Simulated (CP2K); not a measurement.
# PM6 run of [CSO3F3]− (SMILES [O-]S(=O)(=O)C(F)(F)F)

Aim: the vertical ionisation energy of [CSO3F3]− at PM6, from 2 runs. 

The results are computed with CP2K 2026.2.

6 further runs of the same task are left out: 2 that didn't finish, 4 set aside as unsound or not needed.

### Step 1. The structure to begin with

The species is [CSO3F3]− (8 atoms), meant as a singlet with charge -1. As SMILES, `[O-]S(=O)(=O)C(F)(F)F`. The coordinates come from a PBE0-D4/def2-TZVPD relaxation.

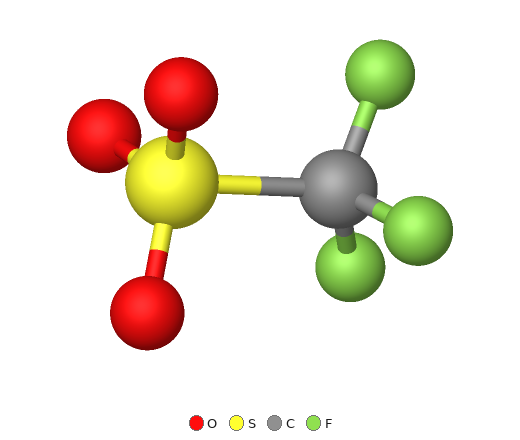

Viewed from a chosen angle; oxygen red, sulfur yellow, carbon grey, fluorine green.

### Step 2. The energy at PM6

molecule.xyz reads:

```xyz
8

O     -0.452120    -1.793850     0.534600
S      0.514500    -0.855220     0.007850
O      1.622110    -0.542800     0.884460
O      0.853150    -1.026290    -1.388190
C     -0.440870     0.732840    -0.006730
F     -0.854330     1.079580     1.221330
F      0.292430     1.753940    -0.474640
F     -1.534870     0.651830    -0.778680
```

molecule.inp reads:

```
&GLOBAL
    PROJECT molecule
    RUN_TYPE ENERGY
    PRINT_LEVEL MEDIUM
&END

&FORCE_EVAL
    METHOD QUICKSTEP
    &DFT
        CHARGE -1
        ! Quickstep
        &QS
            METHOD PM6
            EPS_DEFAULT 1.0E-10
            &SE
                &COULOMB
                    CUTOFF [angstrom] 50
                    RC_RANGE [angstrom] 0
                &END
                &EXCHANGE
                    CUTOFF [angstrom] 50
                    RC_RANGE [angstrom] 0
                &END
            &END
        &END
        &POISSON
            PERIODIC NONE
            POISSON_SOLVER ANALYTIC
        &END
        ! self-consistent field
        &SCF
            SCF_GUESS ATOMIC
            EPS_SCF 1.0E-06
            MAX_SCF 80
            ADDED_MOS 4
            &DIAGONALIZATION
                ALGORITHM STANDARD
            &END
            &MIXING
                METHOD DIRECT_P_MIXING
                ALPHA 0.4
            &END
        &END
        &PRINT
            &MOMENTS
                PERIODIC F
                REFERENCE COM
                MAX_MOMENT 1
            &END
            &MO ON
                ENERGIES T
                OCCUPATION_NUMBERS T
                NDIGITS 6
                &EACH
                    QS_SCF 0
                &END
                ADD_LAST NUMERIC
            &END
            &HIRSHFELD OFF
            &END
        &END
    &END
    ! structure
    &SUBSYS
        &CELL
            ABC 13.2 13.5 12.6
            PERIODIC NONE
        &END
        &TOPOLOGY
            COORD_FILE_NAME molecule.xyz
            COORD_FILE_FORMAT XYZ
            &CENTER_COORDINATES
            &END
        &END
    &END
&END
```

Command:

```console
$ OMP_NUM_THREADS=1 cp2k.psmp -i molecule.inp > molecule.out 2>&1
```

The program printed:

```text
CP2K| version string:                                       CP2K version 2026.2
[...]
 GLOBAL| Method name                                                        CP2K
[...]
 GLOBAL| Run type                                                         ENERGY
[...]
                             - Atoms:                                          8
[...]
                             - Spherical basis functions:                     37
[...]
 Number of electrons:                                                         50
[...]
     1 P_Mix/Diag. 0.40E+00    0.0     0.91858295       -88.1311798861 -8.81E+01
[...]
    21 DIIS/Diag.  0.36E-06    0.0     0.00000092       -95.0969285812 -3.30E-11
  *** SCF run converged in    21 steps ***
  Core-core repulsion energy [eV]:                           5656.07439526698454
  Core Hamiltonian energy [eV]:                             -4410.22656969634772
  Two-electron integral energy [eV]:                        -7667.13370554466928
  Electronic energy [eV]:                                   -8243.79342246868146
  Total energy [eV]:                                        -2587.71902720169783
  Atomic reference energy [eV]:                              2573.29448401154150
  Heat of formation [kcal/mol]:                              -332.63789454473186
[...]
 SE_DIPOLE| Moment [Debye]          2.06466571      -3.43193923       0.03147572
 SE_DIPOLE| Derivative [a.u.]       0.00000000       0.00000000       0.00000000
 ENERGY| Total FORCE_EVAL ( QS ) energy [hartree]            -95.096928581168584
[...]
```

Wall time 0.36 s (1 thread of Arm Neoverse V1, shared host); peak memory 0.14 GiB.

### Step 3. Doublet neutral CSO3F3 at the same level

molecule.xyz is that of step 2.

job.inp reads:

```
&GLOBAL
  PROJECT job
  RUN_TYPE ENERGY
  PRINT_LEVEL MEDIUM
&END GLOBAL

&FORCE_EVAL
  METHOD QUICKSTEP
  &DFT
    CHARGE 0
    MULTIPLICITY 2
    UNRESTRICTED_KOHN_SHAM T
    &QS
      METHOD PM6
      EPS_DEFAULT 1.0E-10
      &SE
        &COULOMB
          CUTOFF [angstrom] 50
          RC_RANGE [angstrom] 0
        &END COULOMB
        &EXCHANGE
          CUTOFF [angstrom] 50
          RC_RANGE [angstrom] 0
        &END EXCHANGE
      &END SE
    &END QS
    &POISSON
      PERIODIC NONE
      POISSON_SOLVER ANALYTIC
    &END POISSON
    &SCF
      SCF_GUESS ATOMIC
      EPS_SCF 1.0E-06
      MAX_SCF 80
      ADDED_MOS 4
      &DIAGONALIZATION
        ALGORITHM STANDARD
      &END DIAGONALIZATION
      &MIXING
        METHOD DIRECT_P_MIXING
        ALPHA 0.4
      &END MIXING
    &END SCF
    # extra output
    &PRINT
      &MOMENTS
        PERIODIC F
        REFERENCE COM
        MAX_MOMENT 1
      &END MOMENTS
      &MO ON
        ENERGIES T
        OCCUPATION_NUMBERS T
        NDIGITS 6
        &EACH
          QS_SCF 0
        &END EACH
        ADD_LAST NUMERIC
      &END MO
      &HIRSHFELD OFF
      &END HIRSHFELD
    &END PRINT
  &END DFT
  &SUBSYS
    # box in angstrom
    &CELL
      ABC [angstrom] 13.2 13.5 12.6
      PERIODIC NONE
    &END CELL
    &TOPOLOGY
      COORD_FILE_NAME molecule.xyz
      COORD_FILE_FORMAT XYZ
      &CENTER_COORDINATES
      &END CENTER_COORDINATES
    &END TOPOLOGY
  &END SUBSYS
&END FORCE_EVAL
```

Command:

```console
$ OMP_NUM_THREADS=1 cp2k.psmp -i job.inp -o job.out
```

The program printed:

```text
CP2K| version string:                                       CP2K version 2026.2
[...]
 GLOBAL| Method name                                                        CP2K
[...]
 GLOBAL| Run type                                                         ENERGY
[...]
                             - Atoms:                                          8
[...]
                             - Spherical basis functions:                     37
[...]
 Number of electrons:                                                         25
[...]
     1 P_Mix/Diag. 0.40E+00    0.0     0.45504176       -87.7258452547 -8.77E+01
[...]
    19 DIIS/Diag.  0.14E-06    0.0     0.00000063       -94.8589670470 -2.81E-11
  *** SCF run converged in    19 steps ***
  Core-core repulsion energy [eV]:                           5656.07439526698454
  Core Hamiltonian energy [eV]:                             -4326.25821020948570
  Two-electron integral energy [eV]:                        -7822.11989921774966
  Electronic energy [eV]:                                   -8237.31815981836189
  Total energy [eV]:                                        -2581.24376455137508
  Atomic reference energy [eV]:                              2573.29448401154150
  Heat of formation [kcal/mol]:                              -183.31477864201756
[...]
 SE_DIPOLE| Moment [Debye]          1.73158663      -2.87837374       0.02651212
 SE_DIPOLE| Derivative [a.u.]       0.00000000       0.00000000       0.00000000
 ENERGY| Total FORCE_EVAL ( QS ) energy [hartree]            -94.858967046964494
[...]
```

It took 0.4 s on 1 thread of Arm Neoverse V1, shared host; peak memory 0.14 GiB.

### Step 4. Summary of results

Level: PM6.

```
                                                  quantity            value
                           singlet [CSO3F3]−: total energy     -95.09693 Eh
                            singlet [CSO3F3]−: HOMO energy         -6.67 eV
                            singlet [CSO3F3]−: LUMO energy          4.88 eV
                          singlet [CSO3F3]−: HOMO–LUMO gap         11.56 eV
                      singlet [CSO3F3]−: heat of formation  -332.6 kcal/mol
                      doublet neutral CSO3F3: total energy     -94.85897 Eh
                     doublet neutral CSO3F3: dipole moment           3.36 D
doublet neutral CSO3F3: HOMO energy (highest over α and β)        -11.99 eV
 doublet neutral CSO3F3: LUMO energy (lowest over α and β)         -5.99 eV
                 doublet neutral CSO3F3: heat of formation  -183.3 kcal/mol
       vertical detachment energy (to the doublet neutral)         6.475 eV
```

What this shows: The vertical ionisation energy comes to 6.48 eV (149 kcal/mol).
